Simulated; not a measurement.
# H3P + H2: molecular dynamics

Aim: follow the two partners and see whether they stay together, part or react. The start is relaxed first. Runs: 250 steps of 0.5 fs at constant energy, with velocities drawn for 300 K; 40 steps of 2 fs at constant energy (fourth-order Milne integrator), with velocities drawn for 50 K. SMILES of the start: [H][H].P.

All numbers below are computed with an electronic-structure code (RKS PBE0-D4/def2-SVP).

### Step 1. The system as given

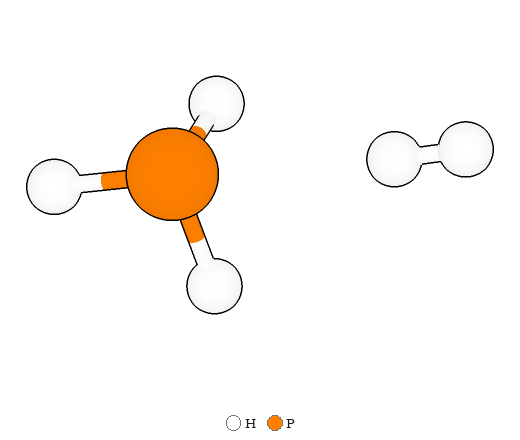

The starting structure, seen from a chosen angle (hydrogen white, phosphorus orange).

Coordinates:

```xyz
6

H     0.0477   -0.1033   -1.7165
H    -0.0204   -0.0051   -2.5031
P     0.3647   -0.2749    0.7314
H     0.3969   -0.2550    2.1170
H    -1.0134   -0.4677    0.7099
H     0.2245    1.1059    0.6612
```

### Step 2. Relaxing the start

Input file input.yaml:

```yaml
crystal:
  periodic: [false, false, false]
  atoms:
    - { symbol: H, position_ang: [0.0477, -0.1033, -1.7165] }
    - { symbol: H, position_ang: [-0.0204, -0.0051, -2.5031] }
    - { symbol: P, position_ang: [0.3647, -0.2749, 0.7314] }
    - { symbol: H, position_ang: [0.3969, -0.255, 2.117] }
    - { symbol: H, position_ang: [-1.0134, -0.4677, 0.7099] }
    - { symbol: H, position_ang: [0.2245, 1.1059, 0.6612] }
basis:
  gaussian: { orbitals: def2-SVP }
hamiltonian:
  xc: pbe0
  dispersion: d4
relax:
  f_tol: 0.02
  max_steps: 40
scf:
  lower_state_search: "off"
```

Run with:

```
> dft run input.yaml --threads 1 --pin off --max-ram 2048MiB --backend cpu --events-out ev --progress --plain --runs-dir out
```

What it wrote, cut to the lines that bear on the results:

```text
Warning: RAYON_NUM_THREADS=1 ignored (pool sized by the plan → 1); use --threads N
[...]
Functional definition: PBE0
[...]
445 factors; integrals over basis functions are off by at most 3.6e-4 eV
[...]
mean field -9362.23453413 eV, -344.0557731787 hartree, gradient 5.7e-6 eV, S^2 0.000000; 0 other end points of the search recorded, 0 dependent functions left out
[...]
reference -9362.23455266 eV, -344.0557738599 hartree; 10, 10 occupied and 33, 33 virtual orbitals, 445 factors
relax step   1: F+E_penalty+E_count = -9362.27758046 eV  Δ(F+E_penalty+E_count) = +0.000e0 eV  max|allowed force component| = 1.174e0 eV/Å  Δτ_max = 0.0000 Å  (10 SCF iters, accepted)
[...]
relax step   3: F+E_penalty+E_count = -9362.39463955 eV  Δ(F+E_penalty+E_count) = -1.252e-2 eV  max|allowed force component| = 1.775e-1 eV/Å  Δτ_max = 0.1048 Å  (12 SCF iters, accepted)
[...]
relax step   5: F+E_penalty+E_count = -9362.40303247 eV  Δ(F+E_penalty+E_count) = -2.687e-3 eV  max|allowed force component| = 4.943e-2 eV/Å  Δτ_max = 0.1004 Å  (14 SCF iters, accepted)
[...]
relax step   7: F+E_penalty+E_count = -9362.40342191 eV  Δ(F+E_penalty+E_count) = -7.036e-6 eV  max|allowed force component| = 1.227e-2 eV/Å  Δτ_max = 0.0316 Å  (11 SCF iters, accepted)
[...]
relax step   8: F+E_penalty+E_count = -9362.39131244 eV  Δ(F+E_penalty+E_count) = +1.211e-2 eV  max|allowed force component| = 4.038e-1 eV/Å  Δτ_max = 0.1882 Å  (15 SCF iters, rejected (line search))
[...]
relax step   9: F+E_penalty+E_count = -9362.40353817 eV  Δ(F+E_penalty+E_count) = -1.163e-4 eV  max|allowed force component| = 1.319e-2 eV/Å  Δτ_max = 0.0176 Å  (13 SCF iters, accepted)
Total energy: -9362.40355723 eV, -344.0619846633 hartree
Atom 0 at     0.217441    -0.218223    -2.162275 Å, force    -0.003448     0.002624    -0.008421 eV/Å
Atom 1 at    -0.115361     0.034488    -2.799894 Å, force     0.004450    -0.003493     0.008910 eV/Å
Atom 2 at     0.327742    -0.243039     0.877893 Å, force    -0.003820     0.004291     0.007175 eV/Å
Atom 3 at     0.455006    -0.304844     2.299834 Å, force    -0.002185     0.001162    -0.013185 eV/Å
Atom 4 at    -1.085365    -0.448166     0.914314 Å, force     0.005636     0.002148     0.002629 eV/Å
Atom 5 at     0.200537     1.179685     0.870028 Å, force    -0.000633    -0.006732     0.002892 eV/Å
Dipole moment:    -0.113234     0.093050     0.137230 e Å
Checks for a lower state left out: stability, starts, cluster_reference, orbital_swaps, neighbouring_geometries, increment
```

Wall time 4.3 s (1 thread of Arm Neoverse V1, shared host); peak memory 0.083 GiB.

Relaxation path:

```
step  energy from step 1 (eV)  largest force component (eV/Å)
   1                   0.0000                          1.1735
   2                  -0.1045                          0.3432
   3                  -0.1171                          0.1775
   4                  -0.1228                          0.1585
   5                  -0.1255                          0.0494
   6                  -0.1258                          0.0153
   7                  -0.1258                          0.0123
  8x                  -0.1137                          0.4038
   9                  -0.1260                          0.0132
```

Step 1 is the start. 1 step was tried and not accepted (marked x).

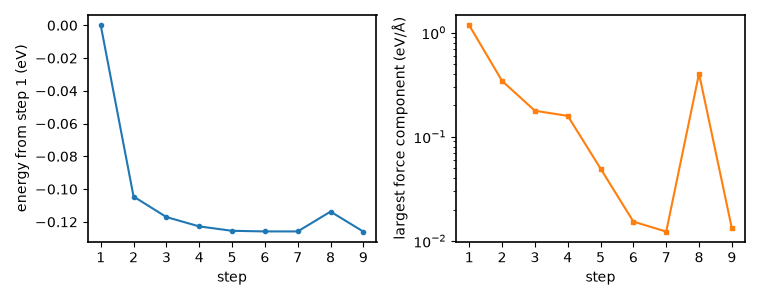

How energy and force went from step to step.

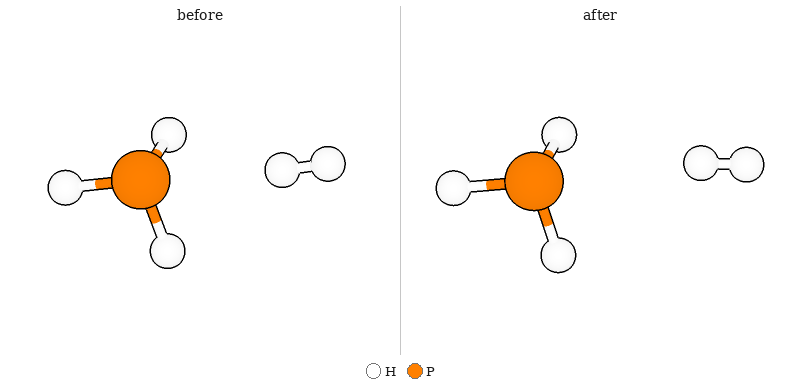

The structure before (left) and after (right), drawn at the same scale.

After: Bond lengths: P3–H4 1.429 Å, P3–H5 1.428 Å, P3–H6 1.428 Å. Angles: H4–P3–H5 93.2°, H4–P3–H6 93.2°, H5–P3–H6 93.2°.

### Step 3. Run 1

250 steps of 0.5 fs at constant energy, with velocities drawn for 300 K, from the relaxed start.

Input file input.yaml:

```yaml
crystal:
  periodic: [false, false, false]
  atoms:
    - { symbol: H, position_ang: [0.217441, -0.218223, -2.162275] }
    - { symbol: H, position_ang: [-0.115361, 0.034488, -2.799894] }
    - { symbol: P, position_ang: [0.327742, -0.243039, 0.877893] }
    - { symbol: H, position_ang: [0.455006, -0.304844, 2.299834] }
    - { symbol: H, position_ang: [-1.085365, -0.448166, 0.914314] }
    - { symbol: H, position_ang: [0.200537, 1.179685, 0.870028] }
basis:
  gaussian: { orbitals: def2-SVP }
hamiltonian:
  xc: pbe0
  dispersion: d4
md:
  timestep: 0.5
  n_steps: 250
  ensemble: nve
  temperature: 300.0
  initial_velocities: maxwell_boltzmann
  seed: 284180
scf:
  lower_state_search: "off"
```

Run with:

```
> dft run input.yaml --threads 1 --pin off --max-ram 2048MiB --backend cpu --events-out ev --progress --plain --runs-dir out
```

What it wrote, cut to the lines that bear on the results:

```text
Warning: RAYON_NUM_THREADS=1 ignored (pool sized by the plan → 1); use --threads N
[...]
[... 1 set-up line as earlier in the session ...]
[...]
446 factors; integrals over basis functions are off by at most 3.2e-4 eV
[...]
mean field -9362.36501106 eV, -344.0605681174 hartree, gradient 7.2e-6 eV, S^2 0.000000; 0 other end points of the search recorded, 0 dependent functions left out
[...]
reference -9362.36503015 eV, -344.0605688191 hartree; 10, 10 occupied and 33, 33 virtual orbitals, 446 factors
md step     0: t =     0.00 fs  T =   300.0 K  F+E_penalty+E_count = -9362.40353822 eV  E_kin = 0.155112 eV  conserved = -9362.24842623 eV  (10 SCF iters)
[...]
md step    18: t =     9.00 fs  T =   105.8 K  F+E_penalty+E_count = -9362.30236271 eV  E_kin = 0.054693 eV  conserved = -9362.24766962 eV  (16 SCF iters)
[...]
md step    36: t =    18.00 fs  T =   156.8 K  F+E_penalty+E_count = -9362.32879182 eV  E_kin = 0.081062 eV  conserved = -9362.24773019 eV  (14 SCF iters)
[...]
md step    54: t =    27.00 fs  T =   225.9 K  F+E_penalty+E_count = -9362.36508384 eV  E_kin = 0.116797 eV  conserved = -9362.24828721 eV  (12 SCF iters)
[...]
md step    72: t =    36.00 fs  T =   130.6 K  F+E_penalty+E_count = -9362.31540249 eV  E_kin = 0.067534 eV  conserved = -9362.24786813 eV  (13 SCF iters)
md step    73: t =    36.50 fs  T =   100.5 K  F+E_penalty+E_count = -9362.29969056 eV  E_kin = 0.051967 eV  conserved = -9362.24772382 eV  (13 SCF iters)
```

### Step 4. More of the same log: dynamics from the start

Output, continued, cut to the lines that bear on the results:

```text
md step    74: t =    37.00 fs  T =    76.5 K  F+E_penalty+E_count = -9362.28714243 eV  E_kin = 0.039533 eV  conserved = -9362.24760940 eV  (13 SCF iters)
[...]
md step    98: t =    49.00 fs  T =   194.7 K  F+E_penalty+E_count = -9362.34880678 eV  E_kin = 0.100663 eV  conserved = -9362.24814389 eV  (13 SCF iters)
[...]
md step   122: t =    61.00 fs  T =   220.6 K  F+E_penalty+E_count = -9362.36235139 eV  E_kin = 0.114037 eV  conserved = -9362.24831405 eV  (13 SCF iters)
[...]
md step   146: t =    73.00 fs  T =   122.8 K  F+E_penalty+E_count = -9362.31114261 eV  E_kin = 0.063505 eV  conserved = -9362.24763788 eV  (11 SCF iters)
[...]
md step   169: t =    84.50 fs  T =   133.5 K  F+E_penalty+E_count = -9362.31694316 eV  E_kin = 0.069007 eV  conserved = -9362.24793604 eV  (13 SCF iters)
md step   170: t =    85.00 fs  T =   112.1 K  F+E_penalty+E_count = -9362.30567752 eV  E_kin = 0.057954 eV  conserved = -9362.24772368 eV  (13 SCF iters)
```

### Step 5. The log goes on: dynamics from the start

Output, continued, cut to the lines that bear on the results:

```text
md step   171: t =    85.50 fs  T =    97.8 K  F+E_penalty+E_count = -9362.29814066 eV  E_kin = 0.050577 eV  conserved = -9362.24756345 eV  (11 SCF iters)
[...]
md step   191: t =    95.50 fs  T =   138.6 K  F+E_penalty+E_count = -9362.31968948 eV  E_kin = 0.071666 eV  conserved = -9362.24802376 eV  (13 SCF iters)
[...]
md step   211: t =   105.50 fs  T =   145.2 K  F+E_penalty+E_count = -9362.32286479 eV  E_kin = 0.075056 eV  conserved = -9362.24780866 eV  (13 SCF iters)
[...]
md step   231: t =   115.50 fs  T =   179.6 K  F+E_penalty+E_count = -9362.34095138 eV  E_kin = 0.092858 eV  conserved = -9362.24809377 eV  (13 SCF iters)
[...]
md step   249: t =   124.50 fs  T =   166.5 K  F+E_penalty+E_count = -9362.33433631 eV  E_kin = 0.086074 eV  conserved = -9362.24826253 eV  (13 SCF iters)
[...]
md step   250: t =   125.00 fs  T =   151.2 K  F+E_penalty+E_count = -9362.32641159 eV  E_kin = 0.078202 eV  conserved = -9362.24820999 eV  (13 SCF iters)
Total energy: -9362.32643118 eV, -344.0591503331 hartree
Atom 0 at    -0.560637    -0.087352    -3.086089 Å, force     0.012067     0.025381     0.038101 eV/Å
Atom 1 at    -0.392363     0.304933    -2.454625 Å, force    -0.013273    -0.024040    -0.042292 eV/Å
Atom 2 at     0.377906    -0.257682     0.952706 Å, force    -0.296240     0.148149     0.102335 eV/Å
Atom 3 at    -0.482641     0.327056     1.948327 Å, force    -0.049618    -0.492523    -0.018488 eV/Å
Atom 4 at    -0.672443    -0.821454     0.145527 Å, force     0.018453     0.013552     0.346675 eV/Å
Atom 5 at     0.238916     0.969712     0.270012 Å, force     0.328611     0.329481    -0.426330 eV/Å
Dipole moment:    -0.157508     0.073771    -0.033473 e Å
Checks for a lower state left out: stability, starts, cluster_reference, orbital_swaps, neighbouring_geometries, increment
```

Run time: 1.8 min. Hardware: 1 thread of Arm Neoverse V1, shared host; peak memory 0.077 GiB.

### Step 6. The trajectory

One step in 10; energies are changes from step 0:

```
time (fs)  T (K)  potential energy change (meV/atom)  total energy change (meV/atom)  closest contact of the partners (Å)
      0.0    300                                 0.0                            0.00                                 3.04
      5.0    165                                11.7                            0.07                                 3.04
     10.0     93                                18.0                            0.15                                 3.06
     15.0    251                                 4.2                            0.03                                 3.07
     20.0    207                                 8.0                            0.02                                 3.10
     25.0     99                                17.4                            0.13                                 3.10
     30.0    166                                11.7                            0.12                                 2.98
     35.0    191                                 9.4                            0.04                                 2.85
     40.0    150                                13.0                            0.07                                 2.81
     45.0    137                                14.2                            0.14                                 2.84
     50.0    132                                14.6                            0.10                                 2.91
     55.0    193                                 9.2                            0.02                                 2.91
     60.0    174                                11.0                            0.07                                 2.84
     65.0     79                                19.2                            0.14                                 2.77
     70.0    174                                10.9                            0.03                                 2.75
     75.0    220                                 6.9                            0.01                                 2.80
     80.0     79                                19.1                            0.14                                 2.84
     85.0    112                                16.3                            0.12                                 2.83
     90.0    217                                 7.2                            0.03                                 2.77
     95.0    118                                15.7                            0.09                                 2.71
    100.0     96                                17.7                            0.15                                 2.71
    105.0    174                                11.0                            0.08                                 2.79
    110.0    167                                11.5                            0.03                                 2.80
    115.0    143                                13.6                            0.09                                 2.84
    120.0    134                                14.4                            0.13                                 2.84
    125.0    151                                12.9                            0.04                                 2.85
```

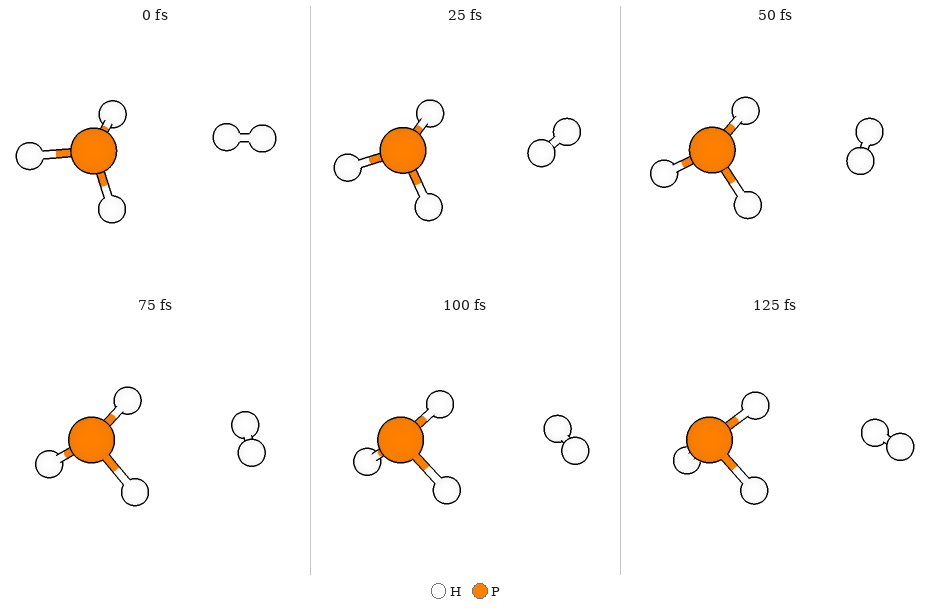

Six frames of the run, seen from a chosen angle. Sticks join atoms within a bonding distance in each frame.

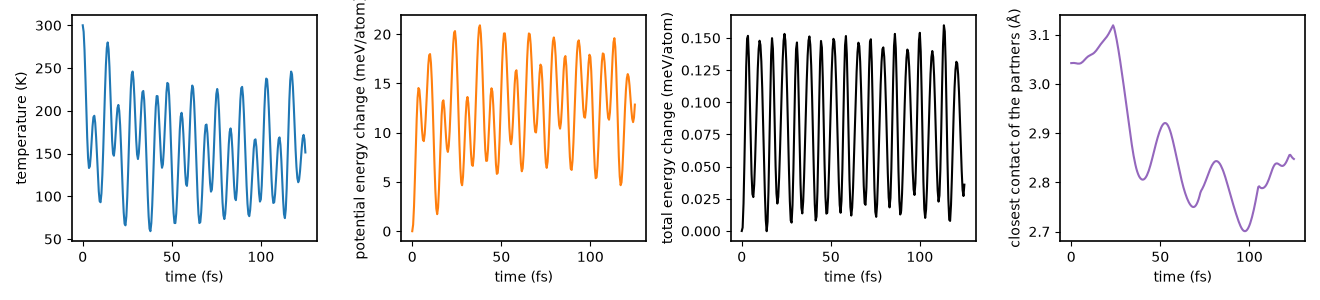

Time series of the run, each on its own scale.

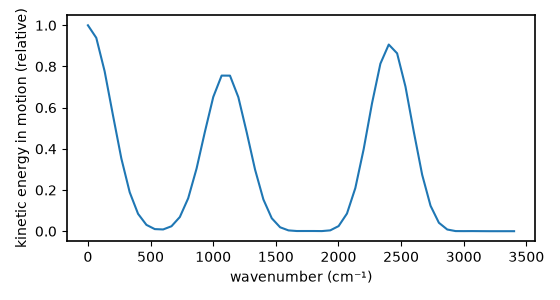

Power spectrum of the mass-weighted velocities; a run of 125 fs resolves no finer than about 530 cm⁻¹.

Maxima of the velocity power spectrum (cm⁻¹, relative height; resolution about 530 cm⁻¹): 1070 (76), 2400 (91).

(Continued in part 2 of 2.)
